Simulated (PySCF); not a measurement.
**What a change does: NMR shielding calculation on C₁₅H₁₂O**

System: C₁₅H₁₂O, SMILES O[C@H](C#Cc1ccccc1)c1ccccc1.
Method of the first run: GIAO PBE0/pcSseg-1 NMR shielding, non-relativistic, gas phase (PySCF 2.14.0).

The geometry comes from this level: PBE0-D3(BJ)/def2-SVP. Text and figures count atoms from 1; the logs count them from 0 in places.

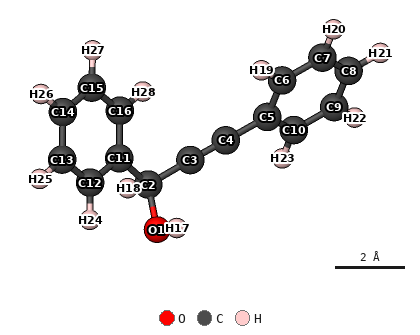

**Figure 1.** The input geometry (ball-and-stick view, seen at a tilt; atoms are numbered from 1 in the order of the input). Bond lengths as drawn: C–C 1.22 to 1.53 Å, C–H 1.09 to 1.11 Å, C–O 1.41 Å and H–O 0.97 Å.

## Input file, the first run
```
{"job": {"kind": "nmr", "xc": "PBE0", "basis": "pcSseg-1", "pop": false}, "charge": 0, "multiplicity": 1}
O     -1.447881    -2.546874     0.908868
C     -1.305897    -1.587738    -0.109421
C      0.044709    -1.013619    -0.134956
C      1.163586    -0.539898    -0.121551
C      2.475730     0.024177    -0.109087
C      2.665653     1.374364     0.234003
C      3.943313     1.923337     0.244940
C      5.048228     1.137249    -0.082633
C      4.869117    -0.203598    -0.423264
C      3.594625    -0.760144    -0.438701
C     -2.389212    -0.513980    -0.058711
C     -3.621109    -0.822023     0.524615
C     -4.644552     0.123493     0.551215
C     -4.449670     1.384597    -0.009649
C     -3.223379     1.696200    -0.595453
C     -2.198330     0.752648    -0.617144
H     -1.269940    -2.102640     1.747007
H     -1.445771    -2.154667    -1.048330
H      1.797240     1.983531     0.492642
H      4.078808     2.973759     0.513106
H      6.051054     1.570652    -0.072001
H      5.731953    -0.822447    -0.680433
H      3.448900    -1.808669    -0.705397
H     -3.765089    -1.812944     0.959806
H     -5.602515    -0.128290     1.013082
H     -5.252184     2.125811     0.011638
H     -3.060531     2.683790    -1.034070
H     -1.233528     1.001784    -1.065613
```

The first line tells a small driver script what to run in PySCF; the rest is the geometry in Å.

Hardware: 8 threads of Arm Neoverse V2, 24 GiB of memory available, shared host.

## Output, shortened to warnings, some set-up lines, iterations and results (the first run)
```
coarse grid: 24816 points
[...]
cycle   1  E = -652.9092318449  dE =  2.866e+00  |g| = 7.205e-01  |ddm| = 5.562e+00
cycle   2  E = -652.8568295349  dE =  5.240e-02  |g| = 9.266e-01  |ddm| = 2.099e+00
cycle   3  E = -653.0169346248  dE = -1.601e-01  |g| = 1.411e-01  |ddm| = 1.371e+00
cycle   4  E = -653.0205858064  dE = -3.651e-03  |g| = 6.779e-02  |ddm| = 2.454e-01
cycle   5  E = -653.0215098737  dE = -9.241e-04  |g| = 3.403e-02  |ddm| = 9.114e-02
[... 5 lines ...]
cycle  11  E = -653.1279894087  dE = -3.418e-05  |g| = 1.699e-03  |ddm| = 1.641e-02
cycle  12  E = -653.1279899631  dE = -5.545e-07  |g| = 3.837e-04  |ddm| = 2.156e-03
cycle  13  E = -653.1279899780  dE = -1.485e-08  |g| = 2.825e-04  |ddm| = 5.317e-04
cycle  14  E = -653.1279899970  dE = -1.904e-08  |g| = 5.926e-05  |ddm| = 2.721e-04
cycle  15  E = -653.1279899978  dE = -7.512e-10  |g| = 2.085e-05  |ddm| = 8.660e-05
converged SCF energy = -653.1279899978

GIAO shielding tensors (ppm)
atom      isotropic    diamagn.    paramagn.     s11        s22        s33       span
  0 O      266.712     394.995    -128.284    238.351    258.700    303.084     64.733
  1 C      118.226     250.425    -132.199     91.022    116.046    147.611     56.589
  2 C       85.875     264.566    -178.691      6.531     23.598    227.497    220.966
  3 C       91.817     253.167    -161.350      3.437     15.014    257.000    253.562
  4 C       56.793     265.679    -208.886    -45.424     46.404    169.397    214.821
  5 C       44.962     252.417    -207.455    -62.759     32.081    165.565    228.324
  6 C       50.857     255.004    -204.146    -60.292     37.189    175.676    235.968
  7 C       50.151     254.351    -204.200    -59.453     33.550    176.357    235.810
  8 C       50.686     254.518    -203.832    -60.250     36.508    175.800    236.050
  9 C       44.534     247.017    -202.483    -63.486     30.948    166.139    229.625
 10 C       36.875     262.776    -225.901    -59.086     10.025    159.686    218.772
 11 C       54.074     245.120    -191.047    -54.444     34.682    181.983    236.427
 12 C       50.491     254.224    -203.733    -60.162     36.731    174.903    235.065
 13 C       50.854     254.266    -203.412    -58.966     36.509    175.019    233.985
 14 C       50.712     253.657    -202.945    -60.115     37.829    174.423    234.538
 15 C       52.522     253.457    -200.935    -51.012     36.235    172.344    223.356
 16 H       30.661      36.930      -6.270     24.533     27.935     39.513     14.980
 17 H       25.671      31.167      -5.497     22.992     24.974     29.046      6.054
 18 H       23.615      35.073     -11.457     19.368     22.722     28.756      9.388
 19 H       23.800      29.818      -6.018     20.268     24.160     26.972      6.705
 20 H       23.806      26.040      -2.234     20.571     24.496     26.353      5.782
 21 H       23.764      26.863      -3.099     20.307     24.288     26.696      6.388
 22 H       23.485      32.726      -9.242     19.560     22.417     28.477      8.918
 23 H       23.243      31.462      -8.219     18.539     21.755     29.435     10.896
 24 H       23.695      26.478      -2.783     20.038     24.410     26.637      6.599
 25 H       23.803      27.125      -3.322     20.380     24.690     26.340      5.960
 26 H       23.728      31.262      -7.534     20.046     24.031     27.106      7.060
 27 H       23.399      34.853     -11.454     18.512     22.459     29.228     10.716
```

For the second run the input was changed thus:
```diff
-"xc": "PBE0"
+"xc": "wB97X-D"
```

How does the second run compare with the first run?

The total energies belong to different methods, so their difference says nothing on which is more stable or more accurate. The HOMO goes from −6.89 to −8.59 eV. The LUMO goes from −1.20 to 0.46 eV. The dipole moment goes from 1.87 to 1.91 D. Of all shieldings, the largest change is that of O1, by +2.4 ppm. The functional changes from PBE0 to wB97X-D. The SCF takes 14 iterations against 15.

## Output, shortened to warnings, some set-up lines, iterations and results (the second run)
```
coarse grid: 24816 points
[...]
cycle   1  E = -653.4390844136  dE =  3.543e+00  |g| = 7.087e-01  |ddm| = 5.552e+00
cycle   2  E = -653.4589397676  dE = -1.986e-02  |g| = 7.296e-01  |ddm| = 1.696e+00
cycle   3  E = -653.5490358185  dE = -9.010e-02  |g| = 8.578e-02  |ddm| = 9.105e-01
cycle   4  E = -653.5503797174  dE = -1.344e-03  |g| = 4.455e-02  |ddm| = 1.531e-01
cycle   5  E = -653.5508104498  dE = -4.307e-04  |g| = 1.651e-02  |ddm| = 6.180e-02
cycle   6  E = -653.5508725435  dE = -6.209e-05  |g| = 4.540e-03  |ddm| = 1.827e-02
cycle   7  E = -653.5508777328  dE = -5.189e-06  |g| = 1.085e-03  |ddm| = 5.504e-03
cycle   8  E = -653.6616429210  dE = -3.481e-04  |g| = 5.004e-03  |ddm| = 1.225e-01
cycle   9  E = -653.6616482316  dE = -5.311e-06  |g| = 2.828e-03  |ddm| = 1.421e-02
cycle  10  E = -653.6616498784  dE = -1.647e-06  |g| = 1.131e-03  |ddm| = 4.060e-03
cycle  11  E = -653.6616501958  dE = -3.174e-07  |g| = 4.094e-04  |ddm| = 1.695e-03
cycle  12  E = -653.6616502370  dE = -4.117e-08  |g| = 1.068e-04  |ddm| = 5.061e-04
cycle  13  E = -653.6616502398  dE = -2.759e-09  |g| = 5.525e-05  |ddm| = 1.883e-04
cycle  14  E = -653.6616502406  dE = -8.367e-10  |g| = 1.417e-05  |ddm| = 7.318e-05
converged SCF energy = -653.6616502406

GIAO shielding tensors (ppm)
atom      isotropic    diamagn.    paramagn.     s11        s22        s33       span
  0 O      269.090     395.294    -126.204    239.914    261.065    306.292     66.378
  1 C      118.972     250.362    -131.389     91.334    116.250    149.334     58.000
  2 C       87.095     266.190    -179.095      5.053     22.897    233.335    228.282
  3 C       93.129     256.687    -163.558      2.982     15.022    261.384    258.402
  4 C       55.542     266.065    -210.523    -51.488     47.807    170.307    221.795
  5 C       43.803     252.816    -209.013    -65.924     31.693    165.640    231.563
  6 C       49.948     255.514    -205.566    -63.093     36.805    176.131    239.224
  7 C       48.875     255.021    -206.145    -63.177     32.908    176.894    240.071
  8 C       49.772     255.123    -205.351    -63.051     36.123    176.243    239.294
  9 C       43.369     247.995    -204.626    -66.635     30.515    166.227    232.862
 10 C       35.583     263.220    -227.637    -62.657      9.739    159.668    222.326
 11 C       52.826     246.203    -193.377    -57.659     34.280    181.856    239.515
 12 C       49.417     254.913    -205.496    -63.409     36.206    175.452    238.861
 13 C       49.814     255.006    -205.192    -62.155     36.065    175.532    237.688
 14 C       49.668     254.239    -204.571    -63.317     37.344    174.976    238.293
 15 C       51.513     254.199    -202.686    -54.033     36.077    172.494    226.528
 16 H       30.705      37.206      -6.501     24.531     28.041     39.544     15.013
 17 H       25.910      31.172      -5.262     23.270     25.253     29.208      5.938
 18 H       23.703      35.555     -11.852     19.469     22.765     28.875      9.406
 19 H       23.904      29.784      -5.880     20.388     24.250     27.074      6.686
 20 H       23.892      25.730      -1.838     20.673     24.559     26.444      5.771
 21 H       23.867      26.666      -2.799     20.427     24.379     26.795      6.368
 22 H       23.571      32.689      -9.118     19.660     22.458     28.594      8.934
 23 H       23.327      31.547      -8.220     18.643     21.816     29.521     10.878
 24 H       23.797      26.306      -2.509     20.180     24.469     26.742      6.562
 25 H       23.902      26.948      -3.046     20.509     24.752     26.446      5.937
 26 H       23.825      31.424      -7.599     20.174     24.087     27.214      7.039
 27 H       23.487      35.610     -12.123     18.606     22.524     29.331     10.725
```

## The two runs side by side

```tsv
quantity	the first run	the second run
outcome	converged	converged
total energy (hartree)	−653.127990	−653.661650
HOMO (eV)	−6.89	−8.59
LUMO (eV)	−1.20	0.46
dipole moment (D)	1.87	1.91
shielding of O1 (ppm)	266.7	269.1
shielding of C3 (ppm)	85.9	87.1
shielding of C4 (ppm)	91.8	93.1
shielding of C5 (ppm)	56.8	55.5
shielding of C8 (ppm)	50.2	48.9
shielding of C11 (ppm)	36.9	35.6
shielding of C12 (ppm)	54.1	52.8
SCF iterations	15	14
basis functions	332	332
wall time (shared host)	92 s	2 min
```
